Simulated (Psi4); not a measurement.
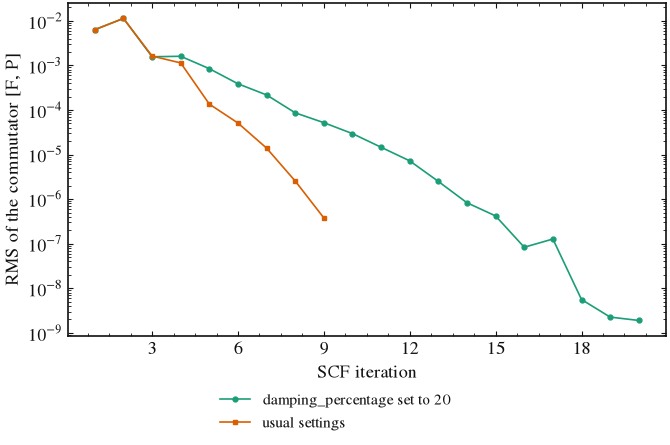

Two SCF runs that differ in one setting.
- system: BFH5N (SMILES [NH3+][BH2-]F)
- method: RKS N12, cc-pV(T+d)Z in Psi4 1.11

### How did each SCF end?

“usual settings” converged in 9 iterations. “damping_percentage set to 20” converged in 20 iterations. Damping keeps part of the old density at each step, which slows an SCF that didn't need it. Both end at the same energy within 1 meV.

Run times: of two timed runs behind this (inputs of 8 atoms), the shorter needed 31 s of wall time and the longer 43 s, on one thread of Intel Xeon Platinum 8259CL (Skylake/Cascade Lake). The hosts were shared with other jobs.
